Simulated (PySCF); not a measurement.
# Run report: C$_{4}$H$_{8}$Si, excited-state calculation

C$_{4}$H$_{8}$Si, SMILES CC#CC[SiH3], computed with TDDFT B3LYP/IGLO-II, vertical, gas phase, core orbitals frozen in the response (PySCF 2.14.0).

The run did not end well. The geometry comes from this level: GFN2-xTB.

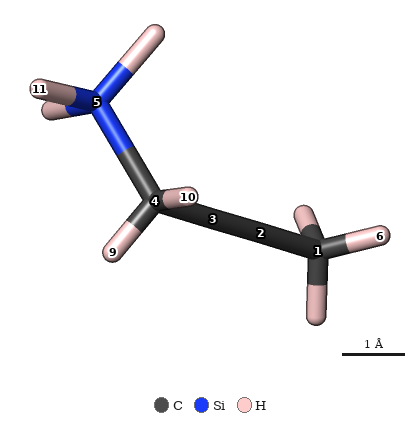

The structure as given in the input (stick view, seen at a tilt; atoms are numbered from 1 in the order of the input).

## The input
```
{"job": {"kind": "uv", "xc": "B3LYP", "basis": "IGLO-II", "nstates": 25, "ntriplets": 0, "tda": false, "scf": {"diis": false, "max_cycle": 92}}, "charge": 0, "multiplicity": 1}
C      2.718932     0.594195    -0.220446
C      1.407487     0.055504     0.077902
C      0.329497    -0.402932     0.333048
C     -0.977420    -0.942380     0.630190
Si    -2.369927     0.169305    -0.059578
H      3.139518     1.066840     0.667340
H      2.649049     1.336692    -1.015812
H      3.387346    -0.204691    -0.542283
H     -1.051219    -1.945488     0.201515
H     -1.080773    -1.044043     1.713907
H     -3.655657    -0.445706     0.283030
H     -2.269947     1.496495     0.547481
H     -2.231274     0.266696    -1.512615
```

The first line tells a small driver script what to run in PySCF; the rest is the geometry in Å.

Run on 1 CPU thread, shared host.

Command:
```bash
OMP_NUM_THREADS=1 python <driver script> task.json out
```

## The program's output
```
final grid: 99736 points
cycle   1  E = -446.6791885593  dE =  3.377e-01  |g| = 4.445e-01  |ddm| = 2.886e+00
cycle   2  E = -446.6752700066  dE =  3.919e-03  |g| = 4.371e-01  |ddm| = 7.371e-01
cycle   3  E = -446.6654616043  dE =  9.808e-03  |g| = 4.796e-01  |ddm| = 7.602e-01
cycle   4  E = -446.6418827892  dE =  2.358e-02  |g| = 5.499e-01  |ddm| = 8.852e-01
cycle   5  E = -446.6170359141  dE =  2.485e-02  |g| = 6.418e-01  |ddm| = 9.931e-01
cycle   6  E = -446.5379109753  dE =  7.912e-02  |g| = 8.160e-01  |ddm| = 1.223e+00
cycle   7  E = -446.2883472178  dE =  2.496e-01  |g| = 1.342e+00  |ddm| = 1.513e+00
cycle   8  E = -445.3221282674  dE =  9.662e-01  |g| = 2.151e+00  |ddm| = 2.666e+00
cycle   9  E = -437.5384599058  dE =  7.784e+00  |g| = 5.532e+00  |ddm| = 6.316e+00
cycle  10  E = -391.8724712255  dE =  4.567e+01  |g| = 9.556e+00  |ddm| = 2.109e+01
[... 72 cycles left out ...]
cycle  83  E = -141.3268644266  dE = -5.135e+01  |g| = 3.443e+01  |ddm| = 2.577e+01
cycle  84  E = -89.9729561965  dE =  5.135e+01  |g| = 2.977e+01  |ddm| = 2.577e+01
cycle  85  E = -141.3268644266  dE = -5.135e+01  |g| = 3.443e+01  |ddm| = 2.577e+01
cycle  86  E = -89.9729561965  dE =  5.135e+01  |g| = 2.977e+01  |ddm| = 2.577e+01
cycle  87  E = -141.3268644266  dE = -5.135e+01  |g| = 3.443e+01  |ddm| = 2.577e+01
cycle  88  E = -89.9729561965  dE =  5.135e+01  |g| = 2.977e+01  |ddm| = 2.577e+01
cycle  89  E = -141.3268644266  dE = -5.135e+01  |g| = 3.443e+01  |ddm| = 2.577e+01
cycle  90  E = -89.9729561965  dE =  5.135e+01  |g| = 2.977e+01  |ddm| = 2.577e+01
cycle  91  E = -141.3268644266  dE = -5.135e+01  |g| = 3.443e+01  |ddm| = 2.577e+01
cycle  92  E = -89.9729561965  dE =  5.135e+01  |g| = 2.977e+01  |ddm| = 2.577e+01
SCF not converged, last energy = -89.9729561965
```

## Outcome

- outcome: not converged
- total energy: −89.972956 hartree
- HOMO: −92.62 eV
- LUMO: −91.80 eV
- dipole moment: 504.29 D
- wall time: 42 s
- peak memory: 0.62 GiB

## Diagnosis

Some settings of this run were drawn to be unusual or wrong. The run did not converge. At least one of its steps failed, so the values that rest on that step are not results.

Hardware used: one thread of Arm Neoverse V2. The machine was shared with other jobs.
